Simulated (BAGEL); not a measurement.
**HF/6-31G(d) (density fitting with qzvpp-jkfit, spherical functions) run of CH3ClGaN (SMILES C#[N+][GaH2-][Cl])**

What is the energy change on altering one bond length of CH3ClGaN at HF/6-31G* (density fitting with qzvpp-jkfit, spherical functions)? 

The results are computed with BAGEL 1.2.2.

6 further runs of the same task are left out: 5 that didn't finish, 1 set aside as unsound or not needed.

## (1) Starting point

CH3ClGaN has 7 atoms, charge 0, and is taken as a singlet. SMILES: `C#[N+][GaH2-][Cl]`. The shape comes from GFN2-xTB, which is rough for such elements, and wasn't checked as a minimum.

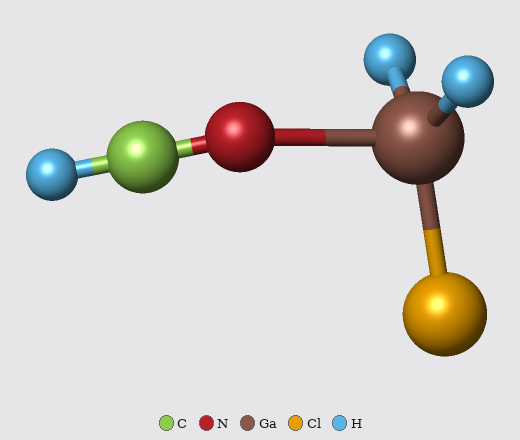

Viewed from a chosen angle; carbon green, nitrogen red, gallium brown, chlorine amber, hydrogen blue.

## (2) The energy at HF/6-31G(d) (density fitting with qzvpp-jkfit, spherical functions)

Input file calc.json:

```json
{ "bagel": [

{
  "title": "molecule",
  "basis": "6-31gs.json",
  "df_basis": "qzvpp-jkfit",
  "angstrom": "true",
  "geometry": [
    { "atom": "C", "xyz": [   -0.382180,   -1.021910,   -1.599270 ] },
    { "atom": "N", "xyz": [    0.131730,   -0.505680,   -0.721770 ] },
    { "atom": "Ga", "xyz": [    0.344300,    0.600600,    1.090150 ] },
    { "atom": "Cl", "xyz": [   -0.894170,    2.225660,    0.719320 ] },
    { "atom": "H", "xyz": [   -0.846010,   -1.508340,   -2.420390 ] },
    { "atom": "H", "xyz": [   -0.227690,   -0.578620,    1.920780 ] },
    { "atom": "H", "xyz": [    1.874010,    0.788290,    1.011180 ] }
  ]
},
{ "title": "hf" },
{ "title": "print", "file": "orbitals.molden", "orbitals": "true" }

]}
```

The basis set 6-31G* is read from a file made from the Basis Set Exchange's data (not shown).

On the command line:

```sh
$ BAGEL_NUM_THREADS=1 BAGEL calc.json > calc.out
```

Log:

```text
* using 1 threads per process

  ===============================================================
  ===============================================================

  *** Geometry ***

  { "atom" : "C", "xyz" : [     -0.722216,     -1.931130,     -3.022182 ] },
  { "atom" : "N", "xyz" : [      0.248934,     -0.955597,     -1.363948 ] },
  { "atom" : "Ga", "xyz" : [      0.650633,      1.134970,      2.060085 ] },
  { "atom" : "Cl", "xyz" : [     -1.689736,      4.205888,      1.359318 ] },
  { "atom" : "H", "xyz" : [     -1.598727,     -2.850350,     -4.573874 ] },
  { "atom" : "H", "xyz" : [     -0.430272,     -1.093433,      3.629748 ] },
  { "atom" : "H", "xyz" : [      3.541366,      1.489652,      1.910853 ] },

  Number of auxiliary basis functions:      600

  Since a DF basis is specified, we compute 2- and 3-index integrals:
    o Being stored without compression. Storage requirement is 0.034 GB

  Number of basis functions:       84
  Number of electrons      :       64

    * METHOD: MOLECULE                             0.58

  *** RHF ***

  === Nuclear Repulsion ===
   313.0800426434

      * DIIS with orbital gradients will be used.

  === RHF iteration (6-31gs.json) ===
      0      -2476.37491662          0.01697340           0.14
      1      -2476.45655125          0.01352921           0.16
      2      -2476.52807692          0.00182444           0.14
      3      -2476.53013486          0.00068848           0.13
      4      -2476.53040278          0.00017823           0.14
      5      -2476.53041850          0.00005271           0.14
      6      -2476.53042087          0.00001796           0.14
      7      -2476.53042122          0.00000471           0.14
      8      -2476.53042124          0.00000298           0.14
      9      -2476.53042125          0.00000167           0.17
     10      -2476.53042125          0.00000075           0.14
     11      -2476.53042126          0.00000028           0.14
     12      -2476.53042126          0.00000008           0.13
     13      -2476.53042126          0.00000003           0.13
     14      -2476.53042126          0.00000001           0.13
     15      -2476.53042126          0.00000001           0.14
    * SCF iteration converged.

    * Permanent dipole moment:
           (    0.312886,     1.806278,     1.987393) a.u.

    * METHOD: HF                                   2.61

    * METHOD: PRINT                                0.03

  ===============================================================
```

It took 3.6 s on 1 thread of Intel Xeon Platinum 8259CL at 2.50GHz (Skylake/Cascade Lake), shared host; peak memory 0.16 GiB.

## (3) The distorted shape, same level

Input file input.json:

```json
{ "bagel" : [

{
  "title" : "molecule",
  "basis" : "6-31gs.json",
  "df_basis" : "qzvpp-jkfit",
  "angstrom" : true,
  "geometry" : [
    { "atom" : "C", "xyz" : [      -0.637260,      -2.349425,      -3.773539 ] },
    { "atom" : "N", "xyz" : [      -0.123350,      -1.833195,      -2.896039 ] },
    { "atom" : "Ga", "xyz" : [       0.344300,       0.600600,       1.090150 ] },
    { "atom" : "Cl", "xyz" : [      -0.894170,       2.225660,       0.719320 ] },
    { "atom" : "H", "xyz" : [      -1.101090,      -2.835855,      -4.594659 ] },
    { "atom" : "H", "xyz" : [      -0.227690,      -0.578620,       1.920780 ] },
    { "atom" : "H", "xyz" : [       1.874010,       0.788290,       1.011180 ] }
  ]
},

{ "title" : "hf", "charge" : 0 },

{ "title" : "print", "file" : "orbitals.molden", "orbitals" : true }

]}
```

The basis set 6-31G* is read from a file made from the Basis Set Exchange's data (not shown).

On the command line:

```sh
$ BAGEL_NUM_THREADS=1 BAGEL input.json > input.out
```

Log:

```text
* using 1 threads per process

  ===============================================================
  ===============================================================

  *** Geometry ***

  { "atom" : "C", "xyz" : [     -1.204247,     -4.439770,     -7.130955 ] },
  { "atom" : "N", "xyz" : [     -0.233098,     -3.464236,     -5.472721 ] },
  { "atom" : "Ga", "xyz" : [      0.650633,      1.134970,      2.060085 ] },
  { "atom" : "Cl", "xyz" : [     -1.689736,      4.205888,      1.359318 ] },
  { "atom" : "H", "xyz" : [     -2.080759,     -5.358989,     -8.682647 ] },
  { "atom" : "H", "xyz" : [     -0.430272,     -1.093433,      3.629748 ] },
  { "atom" : "H", "xyz" : [      3.541366,      1.489652,      1.910853 ] },

  Number of auxiliary basis functions:      600

  Since a DF basis is specified, we compute 2- and 3-index integrals:
    o Being stored without compression. Storage requirement is 0.034 GB

  Number of basis functions:       84
  Number of electrons      :       64

    * METHOD: MOLECULE                             0.55

  *** RHF ***

  === Nuclear Repulsion ===
   253.3048876829

      * DIIS with orbital gradients will be used.

  === RHF iteration (6-31gs.json) ===
      0      -2476.32865460          0.01841095           0.18
      1      -2476.42153245          0.01498480           0.15
      2      -2476.51698124          0.00166778           0.14
      3      -2476.51899179          0.00063278           0.15
      4      -2476.51925241          0.00017539           0.14
      5      -2476.51926982          0.00006242           0.14
      6      -2476.51927277          0.00001898           0.14
      7      -2476.51927311          0.00000339           0.14
      8      -2476.51927311          0.00000198           0.17
      9      -2476.51927311          0.00000051           0.19
     10      -2476.51927312          0.00000015           0.15
     11      -2476.51927312          0.00000006           0.13
     12      -2476.51927312          0.00000003           0.15
     13      -2476.51927312          0.00000001           0.13
     14      -2476.51927312          0.00000001           0.15
    * SCF iteration converged.

    * Permanent dipole moment:
           (    0.191568,     1.268961,     1.194004) a.u.

    * METHOD: HF                                   2.76

    * METHOD: PRINT                                0.02

  ===============================================================
```

Run time: 3.9 s. Hardware: 1 thread of Intel Xeon Platinum 8259CL at 2.50GHz (Skylake/Cascade Lake), shared host; peak memory 0.16 GiB.

## (4) Outcome

At HF/6-31G* (density fitting with qzvpp-jkfit, spherical functions):

```
                                                          quantity           value
                                         first shape: total energy  -2476.53042 Eh
                                        first shape: dipole moment          6.87 D
                                          first shape: HOMO energy       -10.46 eV
                                          first shape: LUMO energy         2.98 eV
                                        first shape: HOMO–LUMO gap        13.44 eV
                                     distorted shape: total energy  -2476.51927 Eh
                                    distorted shape: dipole moment          4.46 D
                                      distorted shape: HOMO energy       -11.22 eV
                                      distorted shape: LUMO energy         1.24 eV
                                    distorted shape: HOMO–LUMO gap        12.46 eV
energy change with the N2–Ga3 bond stretched from 2.134 to 4.694 Å        0.303 eV
```

**Reading.** With the N2–Ga3 bond stretched from 2.134 to 4.694 Å the energy rises by 0.30 eV (29.3 kJ/mol). The first shape isn't relaxed at this level, so the change isn't measured from a minimum.
